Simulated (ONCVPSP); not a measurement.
# Ge: generating and testing an ONCV potential

Task: generate the file, and judge it by its errors in other configurations, its logarithmic derivatives, its ghosts and its cutoff.

Program: ONCVPSP 4.0.1.1 (patched build). Reference atom: LDA (Perdew-Wang 92), scalar-relativistic, spherical and spin-unpolarised. All values are calculated.

### Step 1. Starting point

The settings as typed:

| Quantity | Value |
| --- | --- |
| element | germanium (Ge, Z = 32) |
| type | optimised norm-conserving Vanderbilt (ONCV) |
| frozen core | [Ne] |
| valence charge | 22 |
| reference configuration | 3s2 3p6 3d10 4s2 4p2 |
| partial waves | 3s+4s: rc 1.15 bohr, ncon 4, nbas 8, qcut 12.8 1/bohr, 2 projectors; 3p+4p: rc 1.10 bohr, ncon 3, nbas 7, qcut 15.8 1/bohr, 3 projectors, debl 1 Ha; 3d: rc 1.05 bohr, ncon 4, nbas 8, qcut 15 1/bohr, 2 projectors, debl 2.4 Ha |
| local potential | polynomial inside 1.00 bohr (lpopt 1, dvloc0 4 Ha) |
| core correction | Teter function, fcfact 3.25, rcfact 1.6 |

### Step 2. The generation run

Ge.dat

```
# ATOM AND REFERENCE CONFIGURATION
# atsym  z   nc   nv     iexc    psfile
  Ge 32.00    3    5  -001012      upf
#
#   n    l    f
    1    0    2.00
    2    0    2.00
    2    1    6.00
    3    0    2.00
    3    1    6.00
    3    2   10.00
    4    0    2.00
    4    1    2.00
#
# PSEUDOPOTENTIAL AND OPTIMIZATION
# lmax
    2
#
#   l,   rc,      ep,       ncon, nbas, qcut
    0    1.15    0.00    4    8   12.80
    1    1.10    0.00    3    7   15.80
    2    1.05    0.00    4    8   15.00
#
# LOCAL POTENTIAL
# lloc, lpopt,  rc(5),   dvloc0
    4    1    1.00    4.00
#
# VANDERBILT-KLEINMAN-BYLANDER PROJECTORs
# l, nproj, debl
    0    2    2.50
    1    3    1.00
    2    2    2.40
#
# MODEL CORE CHARGE
# icmod, fcfact, rcfact
    3    3.25    1.60
#
# LOG DERIVATIVE ANALYSIS
# epsh1, epsh2, depsh
   -8.00    5.00    0.04
#
# OUTPUT GRID
# rlmax, drl
    6.00    0.01
#
# TEST CONFIGURATIONS
# ncnf
    4
# nvcnf
#   n    l    f
    5
    3    0    2.00
    3    1    6.00
    3    2   10.00
    4    0    2.00
    4    1    1.00
#
    5
    3    0    2.00
    3    1    6.00
    3    2   10.00
    4    0    2.00
    4    1    0.00
#
    5
    3    0    2.00
    3    1    6.00
    3    2   10.00
    4    0    1.00
    4    1    0.00
#
    5
    3    0    1.00
    3    1    6.00
    3    2   10.00
    4    0    2.00
    4    1    2.00
#
```

The run is started by

```sh
oncvpsp.x < Ge.dat > Ge.out
```

What the program wrote to Ge.out (without the consistency checks and plot data):

```text
ONCVPSP  (Optimized Norm-Conservinng Vanderbilt PSeudopotential)
scalar-relativistic version 4.0.1.1, modified

#   n    l    f        energy (Ha)
    1    0    2.00    -4.0208007E+02
    2    0    2.00    -5.0326278E+01
    2    1    6.00    -4.4027711E+01
    3    0    2.00    -6.1642947E+00
    3    1    6.00    -4.2403417E+00
    3    2   10.00    -1.0862891E+00
    4    0    2.00    -4.3899520E-01
    4    1    2.00    -1.4871438E-01

Reference configufation results
  iterations    27
  all-electron total energy (Ha)   -2.09589946D+03

Begin loop to  construct optimized pseudo wave functions
and semi-local pseudopoentials for all angular momenta

Calculating optimized projector #   1

 for l=   0

    Fraction of norm inside rc  0.971854
    Optimizing pswf for qcut=  12.81 a_B^-1,  ecut=  82.00 Ha
    Residual kinetic energy error=  4.11D-08 Ha

    Energy error per electron        Cutoff
         Ha          eV             Ha
         0.01000     0.27211       31.47
         0.00100     0.02721       46.97
         0.00010     0.00272       57.69
         0.00001     0.00027       66.26

Calculating optimized projector #   2

 for l=   0

    Fraction of norm inside rc  0.077763
    Optimizing pswf for qcut=  12.81 a_B^-1,  ecut=  82.00 Ha
    Residual kinetic energy error=  9.99D-08 Ha

    Energy error per electron        Cutoff
         Ha          eV             Ha
         0.01000     0.27211       14.84
         0.00100     0.02721       43.78
         0.00010     0.00272       57.13
         0.00001     0.00027       67.20

   Wellstate for l =  1  n =  5
     eigenvalue =   0.8513
     asymptotic potential =   1.3513
     half-point radius =  4.0488

Calculating optimized projector #   1

 for l=   1

    Fraction of norm inside rc  0.939628
    Optimizing pswf for qcut=  15.79 a_B^-1,  ecut= 124.72 Ha
    Residual kinetic energy error=  1.44D-09 Ha

    Energy error per electron        Cutoff
         Ha          eV             Ha
         0.01000     0.27211       48.37
         0.00100     0.02721       61.01
         0.00010     0.00272       72.06
         0.00001     0.00027       81.55

Calculating optimized projector #   2

 for l=   1

    Fraction of norm inside rc  0.027556
    Optimizing pswf for qcut=  15.79 a_B^-1,  ecut= 124.72 Ha
    Residual kinetic energy error=  8.60D-11 Ha

    Energy error per electron        Cutoff
         Ha          eV             Ha
         0.01000     0.27211       32.35
         0.00100     0.02721       46.90
         0.00010     0.00272       60.07
         0.00001     0.00027       71.61

Calculating optimized projector #   3

 for l=   1

    Fraction of norm inside rc  0.033488
    Optimizing pswf for qcut=  15.79 a_B^-1,  ecut= 124.72 Ha
    Residual kinetic energy error=  1.25D-10 Ha

    Energy error per electron        Cutoff
         Ha          eV             Ha
         0.01000     0.27211       34.01
         0.00100     0.02721       48.45
         0.00010     0.00272       61.39
         0.00001     0.00027       72.71

   Wellstate for l =  2  n =  5
     eigenvalue =   1.3137
     asymptotic potential =   1.8137
     half-point radius =  4.2067

Calculating optimized projector #   1

 for l=   2

    Fraction of norm inside rc  0.825291
    Optimizing pswf for qcut=  15.00 a_B^-1,  ecut= 112.51 Ha
    Residual kinetic energy error=  6.82D-06 Ha

    Energy error per electron        Cutoff
         Ha          eV             Ha
         0.01000     0.27211       79.63
         0.00100     0.02721       92.39
         0.00010     0.00272      101.74
         0.00001     0.00027      111.00

Calculating optimized projector #   2

 for l=   2

    Fraction of norm inside rc  0.035152
    Optimizing pswf for qcut=  15.00 a_B^-1,  ecut= 112.51 Ha
    Residual kinetic energy error=  3.47D-06 Ha

    Energy error per electron        Cutoff
         Ha          eV             Ha
         0.01000     0.27211       66.60
         0.00100     0.02721       84.40
         0.00010     0.00272       97.64
         0.00001     0.00027      108.06

Construct Vanderbilt / Kleinmman-Bylander projectors

B matrix Hermiticity error, ll=   0
   1   2    1.0146E-03

  Orthonormal projector coefficients  6.4400E+00 -2.6527E+00

B matrix Hermiticity error, ll=   1
   1   2    4.7644E-04
   1   3   -6.2815E-04
   2   3    2.9410E-05

  Orthonormal projector coefficients -9.2931E+00 -2.3646E+00 -2.9949E-01

B matrix Hermiticity error, ll=   2
   1   2   -2.7685E-04

  Orthonormal projector coefficients -2.3855E+01 -6.6616E+00

Model core correction analysis
  based on d2Exc/dn_idn_j

d2excae - all-electron derivatives

   -4.420613D-02   -4.182274D-02   -3.443920D-02   -3.128367D-03
   -1.445651D-03
   -4.182282D-02   -4.066841D-02   -3.380097D-02   -3.634294D-03
   -1.676353D-03
   -3.443941D-02   -3.380110D-02   -3.243241D-02   -6.296945D-03
   -3.032316D-03
   -3.128354D-03   -3.634231D-03   -6.296516D-03   -2.897478D-02
   -2.278963D-02
   -1.445663D-03   -1.676354D-03   -3.032206D-03   -2.278919D-02
   -2.449923D-02

d2excps - pseudofunction derivatives with no core correction

   -5.183346D-02   -4.510591D-02   -3.785080D-02   -3.996028D-03
   -1.738316D-03
   -4.510636D-02   -4.323362D-02   -3.813026D-02   -3.951152D-03
   -1.835446D-03
   -3.785103D-02   -3.813036D-02   -3.536715D-02   -6.373812D-03
   -3.143278D-03
   -3.996194D-03   -3.951100D-03   -6.373385D-03   -2.905237D-02
   -2.281150D-02
   -1.738358D-03   -1.835453D-03   -3.143171D-03   -2.281106D-02
   -2.450731D-02

rms 2nd derivative error    2.511298E-03

rmatch, rhocmatch    0.3097  117.5248

Teter function model core charge with specified parameters

d2excps - pseudofunction derivatives with core correction

   -4.106405D-02   -3.919926D-02   -3.448265D-02   -3.121623D-03
   -1.459296D-03
   -3.919925D-02   -3.911668D-02   -3.544736D-02   -3.492288D-03
   -1.648535D-03
   -3.448268D-02   -3.544741D-02   -3.344332D-02   -6.124138D-03
   -3.026265D-03
   -3.121599D-03   -3.492217D-03   -6.123706D-03   -2.898050D-02
   -2.278944D-02
   -1.459302D-03   -1.648534D-03   -3.026155D-03   -2.278900D-02
   -2.449865D-02

rms 2nd derivative error    1.141842E-03

Pseudoatom total energy -290.729306

Diagnostic tests using Vanderbilt-Kleinman-Bylander pseudopotentials
  1 or more projectors used as specified by nproj input data

   l    rcore       rmatch      e in        delta e   norm test  slope test

   0   1.1546115   1.1896681  -6.1642947   0.0000181   1.0003519   1.0003183
   0   1.1546115   1.1896681  -0.4389952   0.0000106   1.0000484   1.0000371

   1   1.1006571   1.1340755  -4.2403417  -0.0000721   1.0003047   1.0002962
   1   1.1006571   1.1340755  -0.1487144   0.0000007   0.9999845   1.0000724
   1   1.1006571   1.1340755   0.8512856  -0.0003365   1.0004489   1.0004489

   2   1.0555193   1.0875672  -1.0862891  -0.0000148   1.0002145   1.0002416
   2   1.0555193   1.0875672   1.3137109   0.0000257   1.0003976   1.0003976

 Testing for bound ghosts
   n   l    E NL Schr. Eq   E Basis Diag.   E Cutoff

   1   0       -6.164277       -6.164276    198.57
   2   0       -0.438985       -0.339393    198.57

   2   1       -4.240414       -4.240401    251.11
   3   1       -0.148714        0.124833    251.11

   3   2       -1.086304       -1.084639    309.61

 Testing for highly-localized positive-energy ghosts
       l    <radius>/rc     E Basis Diag.   E Cutoff

Test configuration 0

   n   l     f        eae           eps        diff
   1   0  2.0000 -402.08006791
   2   0  2.0000  -50.32627815
   2   1  6.0000  -44.02771123
   3   0  2.0000   -6.16429471   -6.16427664    1.81D-05
   3   1  6.0000   -4.24034169   -4.24041382   -7.21D-05
   3   2 10.0000   -1.08628908   -1.08630386   -1.48D-05
   4   0  2.0000   -0.43899520   -0.43898456    1.06D-05
   4   1  2.0000   -0.14871438   -0.14871367    7.18D-07

    Total energies and differences
      AE_ref= -2.09589946D+03  AE_tst= -2.09589946D+03  dif=  0.00D+00
      PS_ref= -2.90729306D+02  PS_tst= -2.90729306D+02  dif=  3.00D-11
      PSP excitation error= -3.00D-11

Test configuration 1

   n   l     f        eae           eps        diff
   1   0  2.0000 -402.41701054
   2   0  2.0000  -50.66024650
   2   1  6.0000  -44.36208384
   3   0  2.0000   -6.49803710   -6.49800854    2.86D-05
   3   1  6.0000   -4.57407500   -4.57411972   -4.47D-05
   3   2 10.0000   -1.41913436   -1.41923448   -1.00D-04
   4   0  2.0000   -0.74021131   -0.74019510    1.62D-05
   4   1  1.0000   -0.42146137   -0.42145815    3.22D-06

    Total energies and differences
      AE_ref= -2.09589946D+03  AE_tst= -2.09561905D+03  dif=  2.80D-01
      PS_ref= -2.90729306D+02  PS_tst= -2.90448856D+02  dif=  2.80D-01
      PSP excitation error= -3.74D-05

Test configuration 2

   n   l     f        eae           eps        diff
   1   0  2.0000 -402.82842097
   2   0  2.0000  -51.06508515
   2   1  6.0000  -44.76777488
   3   0  2.0000   -6.90192104   -6.90199558   -7.45D-05
   3   1  6.0000   -4.97785661   -4.97788987   -3.33D-05
   3   2 10.0000   -1.82088312   -1.82115566   -2.73D-04
   4   0  2.0000   -1.08894223   -1.08891561    2.66D-05

    Total energies and differences
      AE_ref= -2.09589946D+03  AE_tst= -2.09504172D+03  dif=  8.58D-01
      PS_ref= -2.90729306D+02  PS_tst= -2.89871457D+02  dif=  8.58D-01
      PSP excitation error= -1.10D-04

Test configuration 3

   n   l     f        eae           eps        diff
   1   0  2.0000 -403.35892087
   2   0  2.0000  -51.58296644
   2   1  6.0000  -45.28677520
   3   0  2.0000   -7.41979906   -7.42104295   -1.24D-03
   3   1  6.0000   -5.49515852   -5.49565737   -4.99D-04
   3   2 10.0000   -2.33293259   -2.33377993   -8.47D-04
   4   0  1.0000   -1.50292907   -1.50294808   -1.90D-05

    Total energies and differences
      AE_ref= -2.09589946D+03  AE_tst= -2.09374760D+03  dif=  2.15D+00
      PS_ref= -2.90729306D+02  PS_tst= -2.88577198D+02  dif=  2.15D+00
      PSP excitation error= -2.42D-04

Test configuration 4

   n   l     f        eae           eps        diff
   1   0  2.0000 -403.06781404
   2   0  2.0000  -51.19978123
   2   1  6.0000  -44.91111085
   3   0  1.0000   -6.94653823   -6.97206349   -2.55D-02
   3   1  6.0000   -5.01374501   -5.02573196   -1.20D-02
   3   2 10.0000   -1.82871701   -1.83281921   -4.10D-03
   4   0  2.0000   -0.84723843   -0.84821014   -9.72D-04
   4   1  2.0000   -0.49267711   -0.49281949   -1.42D-04

    Total energies and differences
      AE_ref= -2.09589946D+03  AE_tst= -2.08935614D+03  dif=  6.54D+00
      PS_ref= -2.90729306D+02  PS_tst= -2.84172084D+02  dif=  6.56D+00
      PSP excitation error= -1.39D-02
```

It took 4.5 s on 1 thread of Neoverse-V2, shared host.

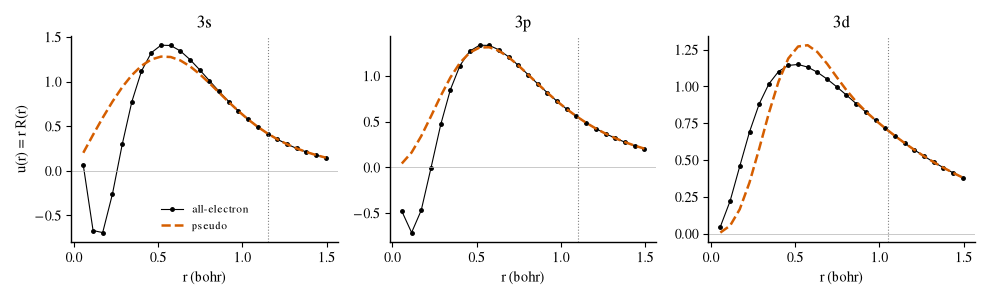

Bound waves of the atom and their pseudo partners (3s, 3p, 3d), with the matching radii dotted. The curves join 26 sampled radii, too few to resolve the innermost nodes.

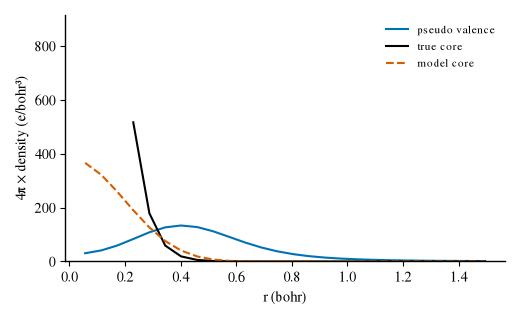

Valence density, true core and model core. The true core is left out near the nucleus, where the program caps it.

### Step 3. Transferability, from the output's test configurations

Energies count from the reference configuration 3s2 3p6 3d10 4s2 4p2; the error is all-electron less pseudo.

```csv
valence configuration,charge,ΔE all-electron (eV),error AE − PS (meV)
3s2 3p6 3d10 4s2 4p1,+1,7.630,-1.0
3s2 3p6 3d10 4s2 4p0,+2,23.340,-3.0
3s2 3p6 3d10 4s1 4p0,+3,58.555,-6.6
3s1 3p6 3d10 4s2 4p2,+1,178.053,-378
```

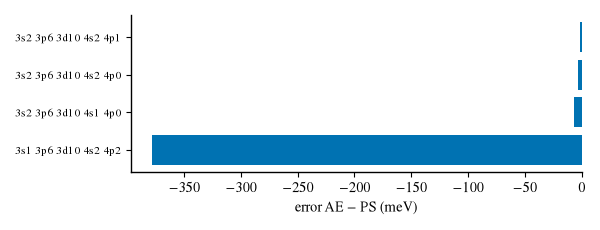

Error of the potential in each test configuration.

### Step 4. Scattering by logarithmic derivatives

Taken from the files of the generation run. The phase is arctan(r·R′/R) of the radial function R, unwrapped, with energies in Ha. A pole is an energy at which the radial function vanishes at the test radius. The pseudo phase is shifted by a multiple of π to meet the all-electron one at the reference energy. Levels narrower than the energy grid can be missing from the poles. The last column is the largest difference on the grid between −0.5 and +0.5 Ha.

```tsv
channel	radius (bohr)	reference (Ha)	poles AE	poles PS	window around the reference with phases within 0.05 rad (Ha)	largest difference near zero (rad)
s	1.17	-0.44	-5.67	-5.67	the whole range	0.000
p	1.11	-0.15	-3.42	-3.42	the whole range	0.000
d	1.07	-1.09	0.11	0.11	the whole range	0.000
```

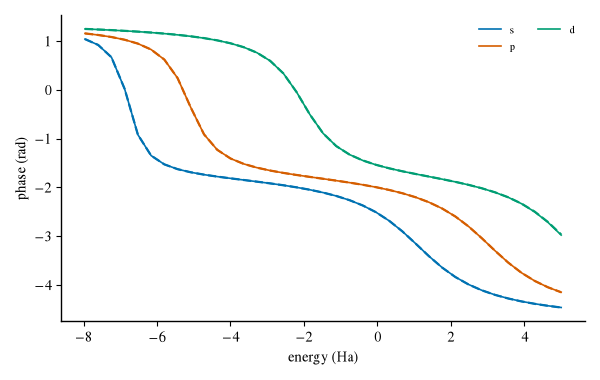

All-electron (solid) and pseudo (dashed) phases against energy.

### Step 5. Plane-wave cutoff and ghosts

From the same output: the cutoffs (Ha) at which the residual kinetic energy of the hardest occupied pseudo-wave falls to 1 and 0.1 mHa per electron are 92 Ha and 102 Ha.

The program's own ghost test: no bound ghost flagged; no localised positive-energy state flagged.

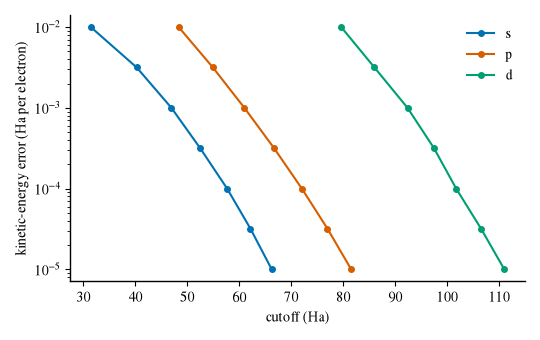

Convergence profile of the first projector's wave in each channel.

### Step 6. Results

```
                                                quantity                               value
  cutoffs for 1 and 0.1 mHa per electron, occupied waves                    92 Ha and 102 Ha
                                            bound ghosts                          none found
                                          GHOST(+) flags                  none at low energy
                            largest test error (AE − PS)  -378 meV, for 3s1 3p6 3d10 4s2 4p2
largest phase difference near zero energy, channels read                           0.000 rad
 rms error of d²Exc/dn², without and with the model core                   2.51 and 1.14 mHa
```

What this shows: The worst unpolarised test, 3s1 3p6 3d10 4s2 4p2, is off by 378 meV on 178.1 eV; by total energies transferability rates as fair for so large an energy. That test lies far up in energy; among those under 40 eV, nearer to bonding, the largest error is 3.0 meV. The potential is very hard: the looser tolerance needs 92 Ha. At the looser tolerance the 3d wave is the slowest; 3p needs 61 Ha. The program's ghost test flags no bound state. Near zero energy the phases of the channels with partial waves agree within 0.001 rad. These are tests on the free atom; a crystal test is still owed.
